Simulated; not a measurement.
**Be3ZnSe4: properties of a relaxed candidate**

Aim: for this structure of Be3ZnSe4, repeat the electronic structure at other levels of theory.

Method: DFT PBE, scalar-relativistic, plane waves, PAW, unless a step names another level.

1 further run of the same task is left out (set aside as unsound or not needed). Runs told in other sessions of the task aren't counted.

### 1 The starting structure

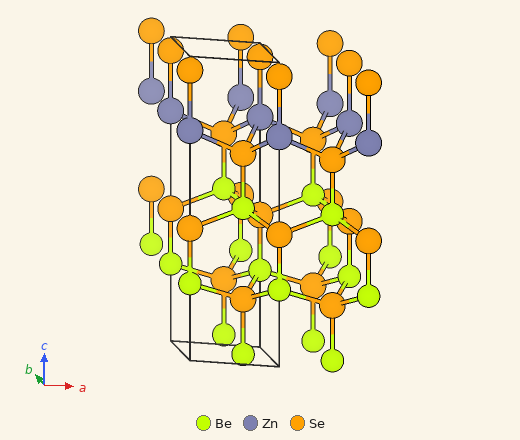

Start, viewed slightly off an axis; beryllium green, zinc blue, selenium orange. 2×2×1 cells are drawn. Atoms on the faces are drawn again on the opposite ones.

Coordinates:

```xyz
8
Lattice="3.7473 0.0000 0.0000 -1.8736 3.2452 0.0000 0.0000 0.0000 12.4117" Properties=species:S:1:pos:R:3 pbc="T T T"
Be    1.8736    1.0817    0.1556
Be    1.8736    1.0817    6.1166
Be    0.0000    0.0000    3.1416
Zn    0.0000    0.0000    9.3858
Se    1.8736    1.0817    2.4070
Se    1.8736    1.0817    8.3522
Se    0.0000    0.0000    5.3908
Se    0.0000    0.0000   11.8425
```

The cell was relaxed beforehand at this level, from a generated guess; it needn't be the stable form of this composition. At a tolerance of 0.02 Å it has space group P3m1 (No. 156); it has 18.87 Å³/atom, an uncorrected energy of -0.73 eV/atom over the elements and, on its mesh, gap 2.61 eV.

### 2 The same geometry with r2SCAN

Input file input.yaml:

```yaml
crystal:
  lattice:
    - [3.7472541317, 2.89e-08, 0.0]
    - [-1.8736270909, 3.2452172581, 0.0]
    - [0.0, 0.0, 12.4116806]
  atoms:
    - { symbol: Be, position: [0.6666666667, 0.3333333333, 0.012538] }
    - { symbol: Be, position: [0.6666666667, 0.3333333333, 0.492806] }
    - { symbol: Be, position: [0.0, 0.0, 0.253118] }
    - { symbol: Zn, position: [0.0, 0.0, 0.756211] }
    - { symbol: Se, position: [0.6666666667, 0.3333333333, 0.193928] }
    - { symbol: Se, position: [0.6666666667, 0.3333333333, 0.672929] }
    - { symbol: Se, position: [0.0, 0.0, 0.434331] }
    - { symbol: Se, position: [0.0, 0.0, 0.954139] }
basis:
  ecutwfc: 500
kpoints:
  mp_grid: { grid: [6, 6, 2] }
  band_path:
    path:
      - [[0.0, 0.0, 0.0], [0.5, 0.0, 0.0], [0.33333333, 0.33333333, 0.0], [0.0, 0.0, 0.0], [0.0, 0.0, 0.5], [0.5, 0.0, 0.5], [0.33333333, 0.33333333, 0.5], [0.0, 0.0, 0.5]]
      - [[0.5, 0.0, 0.5], [0.5, 0.0, 0.0]]
      - [[0.33333333, 0.33333333, 0.5], [0.33333333, 0.33333333, 0.0]]
    npoints: 14
hamiltonian:
  xc: r2scan
scf:
  occupations: { method: gaussian, width: 0.02 }
  n_extra_bands: 20
output:
  forces: true
  stress: true
  eigenvalues: true
  populations: true
  dos: { projected: true, de: 0.02, nscf_kmesh: { grid: [9, 9, 3] } }
  bader: true
  write_density: true
  write_potential: true
  elf: true
  volumetric_format: npy
```

On the command line:

```bash
dft run input.yaml --threads 4 --pin off --max-ram 8192MiB --backend cpu --events-out ev --progress --plain --runs-dir out
```

What it wrote:

```text
Warning: RAYON_NUM_THREADS=4 ignored (pool sized by the plan → 4); use --threads N
scf.n_extra_bands = 20 over 41 filled bands (N_el = 82.0): the run solves 61 bands
Engine: dft, aarch64-unknown-linux-gnu
Pseudopotentials: kind: paw
Pseudopotential: Be, paw, valence charge 2, recommended cutoff 500 eV (meta_gga), Be.paw
Pseudopotential: Zn, paw, valence charge 12, recommended cutoff 500 eV (meta_gga), Zn.paw
Pseudopotential: Se, paw, valence charge 16, recommended cutoff 500 eV (meta_gga), Se.paw
Functional definition: r2SCAN
  parameter k0 = 0.174
  parameter k1 = 0.065
  parameter a1 = 4.9479
  exchange = r2scan_x(k0 = k0, k1 = k1, a1 = a1)
  correlation = r2scan_c
Crystal: 8 atoms, lattice volume = 150.934 Å³
Basis set: ecut = 500 eV, 3825 PW (Γ), exchange–correlation on 120×120×384 points (64 copies of the dense FFT grid, shifted against one another)
Bands: 61, of which v1, the nominal top of the filled ones, is band 41 counted from 1 (40 counted from 0)
Symmetry: 6 space group operations
Space group: P3m1 (ITA 156), of the structure as read, at distance tolerance 5.3e-5 Å
k-points: 14 of 72 (time reversal used)
Non-local potential: Be, projectors of the file, l = 0: 2, l = 1: 2, l = 2: 1
Non-local potential: Zn, projectors of the file, l = 0: 2, l = 1: 2, l = 2: 3, l = 3: 1
Non-local potential: Se, projectors of the file, l = 0: 2, l = 1: 2, l = 2: 3, l = 3: 1
PAW form: soft (Blöchl's): semilocal exchange-correlation on the pseudo side does not see the compensation charge
PAW frozen core: Be, regenerated for the run's functional (the file was generated under x = pbe(κ = 0.804, μ = 0.2195149727645171), c = pbe(β = 0.06672455060314922))
PAW frozen core: Zn, regenerated for the run's functional (the file was generated under x = pbe(κ = 0.804, μ = 0.2195149727645171), c = pbe(β = 0.06672455060314922))
PAW frozen core: Se, regenerated for the run's functional (the file was generated under x = pbe(κ = 0.804, μ = 0.2195149727645171), c = pbe(β = 0.06672455060314922))
PAW one-centre angular grid: Be, 302 points (default); XC on 255 of its mesh's 2635 points in the sphere
PAW one-centre angular grid: Zn, 590 points (default); XC on 261 of its mesh's 2673 points in the sphere
PAW one-centre angular grid: Se, 590 points (default); XC on 160 Gauss nodes
Initial density: superposition of atomic densities (neutral atoms: chi_scale 0, normalization atom), corrected by the library's trained network
Initial wavefunctions: pseudopotential atomic-orbital guess
Functional: x = r2scan, c = r2scan; τ floored in thin density (d = 2e-4 eV/Å³)
SCF iter   1: F=—  HF=-25525.044240 eV  |F-HF|=—  |Δ(HF+E_count)|=         —  Δρ=9.12e-3  dr2=9.73e-2  dr2_τ=6.81e-2  ethr=1.77e-3  ⟨swp⟩=7.3  Hψ=3819  notcnv=0  defer=71
preconditioner: auto → Resta (q_TF=auto, 2.465 Å⁻¹)  ε∞=3.0  [insulator: Δε(μ)=3.093 eV  Ē_g=13.720 eV  σ=0.020 eV  W_gap=1.00  n_scr=50 (ndim 8)  ℏωp=19.6 eV  f_vac=0.037  D(μ)=0.00/eV (n_scr^D=0)  ε∞_Penn≈3.0]
SCF iter   2: F=—  HF=-25525.190225 eV  |F-HF|=—  |Δ(HF+E_count)|=   1.46e-1  Δρ=2.82e-3  dr2=1.58e-2  dr2_τ=4.37e-4  ethr=1.19e-4  ⟨swp⟩=2.1  Hψ=1376  notcnv=0  defer=193
SCF iter   3: F=—  HF=-25525.188808 eV  |F-HF|=—  |Δ(HF+E_count)|=   1.42e-3  Δρ=2.42e-3  dr2=6.72e-3  dr2_τ=7.56e-5  ethr=1.93e-5  ⟨swp⟩=2.0  Hψ=986  notcnv=0  defer=193
SCF iter   4: F=—  HF=-25525.188276 eV  |F-HF|=—  |Δ(HF+E_count)|=   5.32e-4  Δρ=4.32e-4  dr2=1.83e-4  dr2_τ=1.29e-5  ethr=8.20e-6  ⟨swp⟩=2.0  Hψ=1319  notcnv=0  defer=193
SCF iter   5: F=—  HF=-25525.188314 eV  |F-HF|=—  |Δ(HF+E_count)|=   3.83e-5  Δρ=2.04e-4  dr2=3.63e-5  dr2_τ=1.76e-6  ethr=2.23e-7  ⟨swp⟩=2.0  Hψ=1113  notcnv=0  defer=193
SCF iter   6: F=—  HF=-25525.188375 eV  |F-HF|=—  |Δ(HF+E_count)|=   6.08e-5  Δρ=3.95e-5  dr2=3.21e-6  dr2_τ=4.34e-8  ethr=4.42e-8  ⟨swp⟩=2.0  Hψ=913  notcnv=0  defer=193
SCF iter   7: F=—  HF=-25525.188377 eV  |F-HF|=—  |Δ(HF+E_count)|=   1.85e-6  Δρ=8.75e-6  dr2=1.78e-7  dr2_τ=3.40e-9  ethr=3.92e-9  ⟨swp⟩=2.0  Hψ=1095  notcnv=0  defer=193
SCF iter   8: F=-25525.188377 eV  HF=-25525.188377 eV  |F-HF|=3.83e-9  |Δ(HF+E_count)|=   8.57e-8  Δρ=3.24e-6  dr2=1.88e-8  dr2_τ=6.19e-10  ethr=1.22e-10  ⟨swp⟩=15.0  Hψ=6326  notcnv=0
SCF 1 converged in 8 iterations: F = -25525.188377 eV  dr2 = 1.88e-8
NSCF: frozen V_eff on 129 k-points
NSCF: frozen V_eff on 31 k-points
SCF converged after 8 iterations
Free energy (F): -25525.188377 eV
Harris-Foulkes:  -25525.188377 eV  (|F-HF|=3.83e-9)
Internal energy: -25525.188377 eV  (E = F + TS)
E sigma→0 (E₀):  -25525.188377 eV
Fermi energy:    8.404228 eV
--- Per-component energies (eV) ---
  E_band       = -1603.284883
  E_kinetic    = 664.763052
  E_local      = -12574.985554  (includes V_loc(G=0)·N_el)
  E_nonlocal   = -1753.449731
  E_hartree    = 6080.532202
  E_xc         = -574.098376
  E_vxc        = -543.348364  (∫ρ·V_xc dr)
  E_paw        = -9731.062890  (= ΣΔE_a)
  E_vpaw       = 416.536022  (= ΣTr[D̂ρ^β])
  E_aug_tail   = -0.000897  (compensation charges beyond the density's cutoff)
  E_vtau       = 26.133732  (kinetic-family band-sum trace: ∫τ·v_τ [+ j·A + Jᵃ·Aᵃ] dr)
  E_ewald      = -7629.608401
  E_core_change = -7.277781  (= ΣΔE_core)
  E_smearing   = -0.000000  (= −TS)
  E_closure    = -0.000000  (closes the sum)
  Σ components = -25525.188377   (vs F -25525.188377, Δ=0.00e0)
--- Forces (eV/Å), atoms counted from 1 ---
  atom   1  Be    -0.00000000    -0.00000000     0.00787159
  atom   2  Be    -0.00000000    -0.00000000     0.02351508
  atom   3  Be     0.00000000     0.00000000     0.02789575
  atom   4  Zn     0.00000000     0.00000000    -0.05690087
  atom   5  Se    -0.00000000     0.00000000    -0.02474353
  atom   6  Se     0.00000000    -0.00000000     0.18424924
  atom   7  Se    -0.00000000    -0.00000000    -0.01865601
  atom   8  Se    -0.00000000     0.00000000    -0.14325040
  max |Σ_I F_I| component: 1.91e-5 eV/Å
--- Stress (GPa, compression-positive) ---
       -1.143909       0.000000       0.000000
       -0.000000      -1.143909       0.000000
        0.000000       0.000000      -1.221185
  P = ⅓ Tr σ = -1.1697 GPa (-11.697 kbar)
--- Band table (eV; the first three rows and the last of 14) ---
  k-point 0: bands = ["-41.1962", "-41.1880", "-41.1880", "-41.1763", "-41.1763", "-41.0723", "-41.0723", "-41.0723", "-41.0654", "-41.0654", "-41.0270", "-41.0270", "-41.0270", "-41.0201", "-41.0201", "-40.8150", "-40.8061", "-40.8061", "-40.7865", "-40.7865", "-7.6407", "-7.1816", "-7.0238", "-6.4125", "-0.0634", "-0.0634", "-0.0483", "0.2833", "0.2833", "0.7514", "2.8993", "3.1649", "5.1461", "5.1461", "5.5777", "5.5777", "5.9574", "5.9574", "6.2262", "6.8583", "6.8583", "10.1108", "10.5495", "10.9873", "11.2127", "11.7485", "11.7485", "12.4030", "12.4030", "12.4491", "13.0347", "13.0347", "14.0244", "14.5199", "14.5199", "15.0576", "16.9601", "16.9601", "17.8471", "18.1296", "18.5262"]
  k-point 1: bands = ["-41.1962", "-41.1880", "-41.1880", "-41.1763", "-41.1763", "-41.0723", "-41.0723", "-41.0723", "-41.0654", "-41.0654", "-41.0270", "-41.0270", "-41.0270", "-41.0201", "-41.0201", "-40.8150", "-40.8061", "-40.8061", "-40.7865", "-40.7865", "-7.5612", "-7.4202", "-6.7295", "-6.5516", "-0.0914", "-0.0634", "-0.0634", "0.2833", "0.2833", "1.3263", "1.5478", "4.9255", "5.0732", "5.1749", "5.1749", "5.4934", "5.4934", "6.0354", "6.0354", "6.8342", "6.8342", "10.5617", "10.6611", "10.9195", "11.3567", "11.7838", "11.7838", "12.2834", "12.2834", "12.3601", "13.0103", "13.1854", "13.1854", "14.4217", "14.4217", "16.3588", "17.2272", "17.4751", "17.4751", "17.7844", "17.7844"]
  k-point 2: bands = ["-41.1960", "-41.1880", "-41.1880", "-41.1763", "-41.1761", "-41.0723", "-41.0721", "-41.0721", "-41.0655", "-41.0654", "-41.0270", "-41.0268", "-41.0268", "-41.0201", "-41.0201", "-40.8149", "-40.8062", "-40.8061", "-40.7864", "-40.7862", "-7.4208", "-6.9908", "-6.8398", "-6.2831", "-0.0708", "-0.0311", "0.0071", "0.2593", "0.2874", "1.0295", "2.7822", "3.0891", "3.8914", "4.5367", "4.6995", "4.7554", "5.1871", "5.3754", "5.6108", "6.0237", "6.5414", "10.7538", "10.9760", "11.4390", "11.7053", "12.3676", "12.4345", "12.7030", "12.9481", "13.2685", "13.2921", "13.9309", "14.0490", "14.3615", "14.8818", "15.3296", "15.3818", "16.7200", "16.9499", "18.0018", "18.3635"]
  k-point 13: bands = ["-41.1956", "-41.1881", "-41.1881", "-41.1758", "-41.1757", "-41.0719", "-41.0718", "-41.0718", "-41.0654", "-41.0654", "-41.0266", "-41.0265", "-41.0265", "-41.0201", "-41.0201", "-40.8145", "-40.8063", "-40.8063", "-40.7860", "-40.7859", "-6.1932", "-6.1327", "-6.0868", "-6.0583", "-0.0528", "0.1773", "0.1873", "0.2635", "0.4249", "1.7103", "1.7459", "1.7682", "1.9526", "1.9908", "2.3250", "3.3047", "3.8522", "4.1172", "4.2228", "4.3874", "4.4440", "11.0006", "11.1119", "11.6042", "12.3587", "12.5552", "12.7242", "14.7410", "14.7418", "14.7774", "15.1446", "15.2190", "15.3058", "16.2523", "16.4133", "16.4256", "16.7053", "17.0456", "17.3282", "17.4816", "18.0632"]
--- Löwdin populations: 8 sites ---
  site symbol       q [e]
     0     Be      0.6051
     1     Be      0.6007
     2     Be      0.6054
     3     Zn     10.7182
     4     Se     17.0946
     5     Se     17.1157
     6     Se     17.0882
     7     Se     17.0818
  spilling = 0.013297 (of n_electrons = 82.000000)
--- Bader charges: 8 sites ---
  site symbol  charge [e]  shift [e]
     0     Be      1.6349     0.0000
     1     Be      1.6371     0.0000
     2     Be      1.6345     0.0000
     3     Zn      0.8190     0.0023
     4     Se     -1.6333     0.0000
     5     Se     -1.0360     0.0020
     6     Se     -1.6309     0.0000
     7     Se     -1.4251     0.0002
  estimated error of the sums over rays = 3.1e-4 e
```

Run time: 59 s. Hardware: 4 threads of Arm Neoverse V2, shared host; peak memory 1.3 GiB.

Site by site:

```tsv
atom	Löwdin electrons	Bader charge (e)	Bader volume (Å³)
Be1	0.61	+1.63	2.5
Be2	0.60	+1.64	2.5
Be3	0.61	+1.63	2.5
Zn4	10.72	+0.82	13.9
Se5	17.09	-1.63	33.8
Se6	17.12	-1.04	28.8
Se7	17.09	-1.63	33.8
Se8	17.08	-1.43	33.2
```

The Löwdin counts miss 1.09 of the 82 electrons, which the atomic orbitals do not span, so they are no charges.

bands.tsv at the labelled points (eV, zero at the valence-band top; the bands nearest the gap):

| point | band 38 | band 39 | band 40 | band 41 | band 42 | band 43 | band 44 | band 45 |
| --- | --- | --- | --- | --- | --- | --- | --- | --- |
| Γ | -0.90 | -0.63 | 0.00 | 0.00 | 3.25 | 3.69 | 4.13 | 4.35 |
| M | -2.48 | -2.24 | -2.10 | -1.15 | 3.09 | 3.29 | 3.68 | 4.45 |
| K | -3.19 | -2.84 | -2.08 | -1.87 | 3.41 | 4.09 | 4.56 | 5.98 |
| Γ | -0.90 | -0.63 | 0.00 | 0.00 | 3.25 | 3.69 | 4.13 | 4.35 |
| A | -0.82 | -0.82 | -0.02 | -0.02 | 3.70 | 3.80 | 4.06 | 4.50 |
| L | -2.27 | -2.08 | -1.92 | -1.23 | 3.12 | 3.34 | 3.47 | 3.91 |
| H | -2.74 | -2.63 | -2.47 | -2.41 | 4.14 | 4.25 | 4.75 | 5.50 |
| A | -0.82 | -0.82 | -0.02 | -0.02 | 3.70 | 3.80 | 4.06 | 4.50 |
| L | -2.27 | -2.08 | -1.92 | -1.23 | 3.12 | 3.34 | 3.47 | 3.91 |
| M | -2.48 | -2.24 | -2.10 | -1.15 | 3.09 | 3.29 | 3.68 | 4.45 |
| H | -2.74 | -2.63 | -2.47 | -2.41 | 4.14 | 4.25 | 4.75 | 5.50 |
| K | -3.19 | -2.84 | -2.08 | -1.87 | 3.41 | 4.09 | 4.56 | 5.98 |

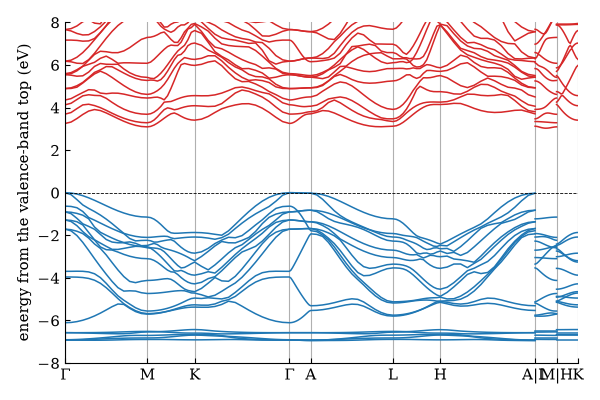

Bands along the path; filled bands blue, empty bands red. Deeper bands lie below the window drawn.

Counts of states by energy window (eV from the valence-band top), total and by projection:

| from | to | total | Be 2s | Zn 3d | Se 4p |
| --- | --- | --- | --- | --- | --- |
| -6 | -5 | 3.96 | 0.55 | 0.15 | 2.90 |
| -5 | -4 | 3.64 | 0.32 | 0.13 | 2.78 |
| -4 | -3 | 4.37 | 0.15 | 0.09 | 3.78 |
| -3 | -2 | 6.11 | 0.08 | 0.10 | 5.48 |
| -2 | -1 | 4.88 | 0.02 | 0.11 | 4.44 |
| -1 | 0 | 1.04 | 0.00 | 0.04 | 0.95 |
| 0 | 1 | 0.00 | 0.00 | 0.00 | 0.00 |
| 1 | 2 | 0.00 | 0.00 | 0.00 | 0.00 |
| 2 | 3 | 0.00 | 0.00 | 0.00 | 0.00 |
| 3 | 4 | 2.74 | 0.28 | 0.00 | 0.30 |
| 4 | 5 | 4.38 | 0.68 | 0.00 | 0.38 |
| 5 | 6 | 5.40 | 0.65 | 0.00 | 0.48 |
| 6 | 7 | 5.48 | 0.65 | 0.00 | 0.48 |
| 7 | 8 | 4.49 | 0.44 | 0.00 | 0.33 |
| 8 | 9 | 4.12 | 0.35 | 0.00 | 0.25 |

Below -6 eV lie 58 or so more states.

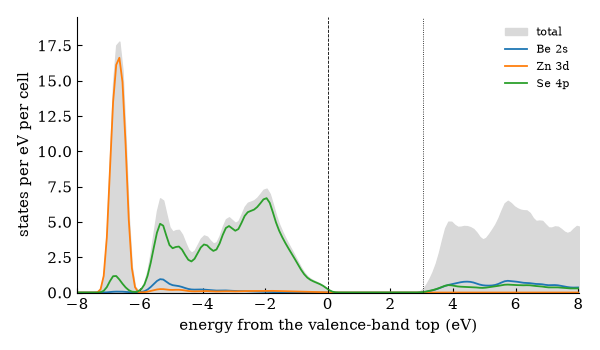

Total and projected density of states, smoothed over about 0.40 eV. The dotted line marks the lowest empty level found on the path.

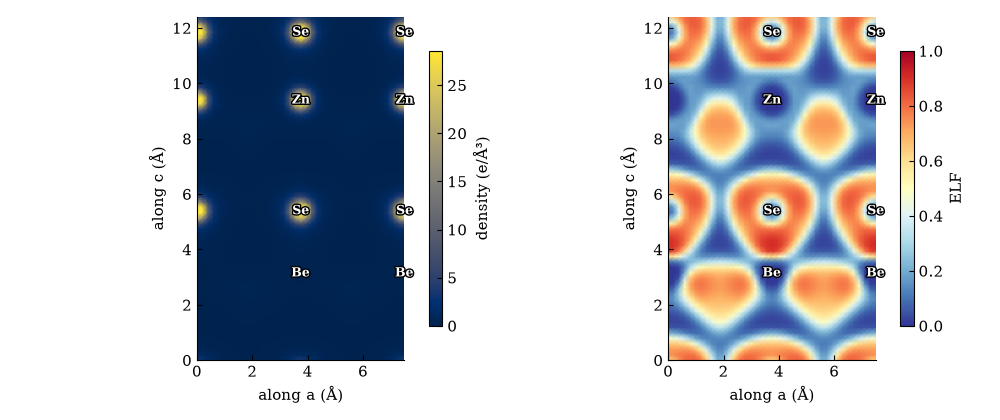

Density (left) and ELF (right) in a lattice plane of the grid's cell (edges 3.75 and 12.41 Å, at 1.000 of the third edge), which holds Be and Zn and Se. Only atoms in the plane are labelled; the density scale stops at 28.56 e/Å³. Both are smooth fields of the valence electrons: close to the nuclei they are not physical.

Maxima of ELF outside the ion cores: 0.91 on the Be–Se line, 1.1 Å from Be; 0.89 on the Se–Be line, 1.1 Å from Se; 0.83 on the Se–Zn line, 0.9 Å from Se.

(Part 1 of 2 ends here.)
